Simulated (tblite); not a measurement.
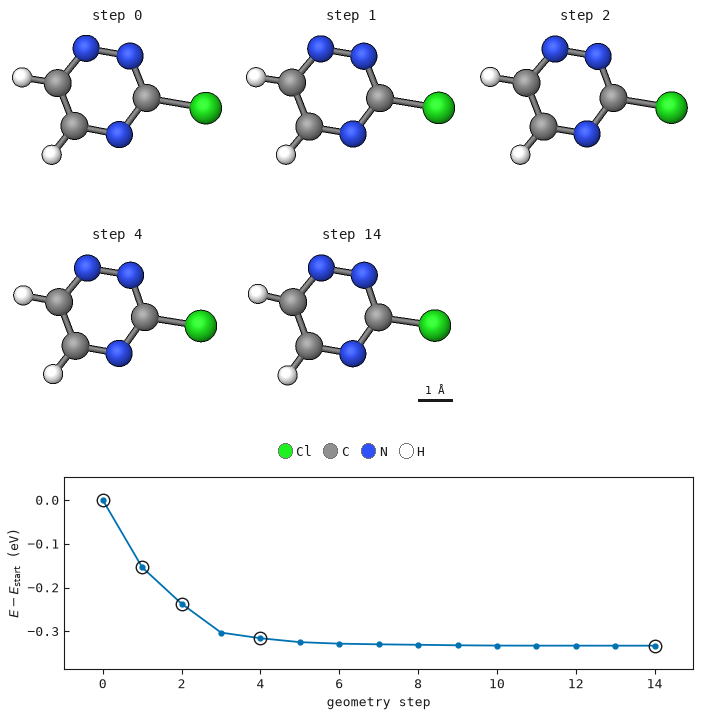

Frames of a relaxation of C$_{3}$H$_{2}$ClN$_{3}$, marked on the history of the run. A ball-and-stick model, seen at a tilt.

The calculation used GFN2-xTB geometry optimisation, gas phase in tblite. 

Q: Describe the path.

A: Over 14 geometry steps the energy falls by 0.333 eV. The atom that moves furthest after the best rigid fit is the Cl atom (0.15 Å). Largest moves by element: Cl 0.15 Å, H 0.09 Å, C 0.06 Å, N 0.04 Å. Some distances before and after: C–Cl 1.787 → 1.697 Å, C–N 1.363 → 1.318 Å, N–N 1.327 → 1.297 Å, C–C 1.369 → 1.397 Å. Among the angles between lasting bonds that change: N–C–N 121.5° → 125.9°, Cl–C–N 121.4° → 117.2°, N–C–H 120.0° → 116.4°. From step 0 to 1: a C atom moves most (0.03 Å), energy −0.154 eV. From step 1 to 2: the Cl atom moves most (0.04 Å), energy −0.083 eV. From step 2 to 4: the Cl atom moves most (0.08 Å), energy −0.079 eV. From step 4 to 14: an H atom moves most (0.05 Å), energy −0.017 eV.

```
step  E − E(0), eV
   0        0.0000
   1       -0.1540
   2       -0.2371
   3       -0.3030
   4       -0.3160
   5       -0.3249
   6       -0.3284
   7       -0.3299
   8       -0.3309
   9       -0.3321
  10       -0.3327
  11       -0.3329
  12       -0.3329
  13       -0.3329
  14       -0.3330
```

The GFN2-xTB geometry optimisation behind this (9 atoms in its input) needed 0.11 s on one thread of Arm Neoverse N1, with a peak memory of 0.18 GiB. The host was shared with other jobs, which can slow a run.
